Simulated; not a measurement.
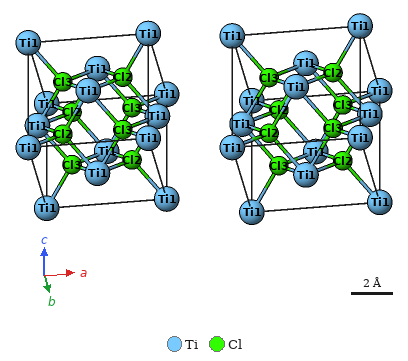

Two geometries of a crystal of TiCl$_{2}$ (built on the fluorite type) (coarse preliminary run), drawn at one scale. One is the start of a relaxation, the other its converged end. The picture is a ball-and-stick view of the conventional cell (4 times the calculation's cell), seen from a free direction. Lengths and directions refer to the drawn axes.

The calculation used an electronic-structure code, DFT r2SCAN+U, scalar-relativistic, plane waves, PAW. Settings: plane-wave cutoff 500 eV; k-point mesh 6 × 6 × 6; occupations gaussian; smearing width 0.1 eV; U Ti 4.0 eV; collinear spin; cell and atoms relaxed; force threshold 0.05 eV/Å; at most 80 steps.

Question: Which of the two is the end point?

Answer: The right one is the relaxed one. The atoms keep their places relative to the cell (all moves are under 0.005 Å). Cell: a = b = c 6.028 → 6.424 Å (+6.6 %). Volume +21.0 %. Among the contacts that change: Ti1–Cl2 2.610 → 2.782 Å. The space group stays Fm-3m (No. 225). The energy falls by 151 meV per atom in 3 accepted moves (4 points after the start). All forces vanish by symmetry, so only the cell relaxes. The pressure goes from 14.90 to 0.07 GPa. The SCF was repeated once at an unchanged geometry on a basis and grid sized afresh for the cell, which shifted the energy by 1.4 meV per atom at most.

Run time: the r2SCAN+U cell relaxation behind this (3 atoms in its input) needed 33 s of wall time on one thread of Intel Xeon Platinum 8488C (Sapphire Rapids), with a peak memory of 0.64 GiB. Launch command: `dft run input.yaml --threads 1 --pin off --max-ram 2560MiB --backend cpu --events-out ev --progress --plain --runs-dir out`. The host was shared with other jobs. The program was a development build.
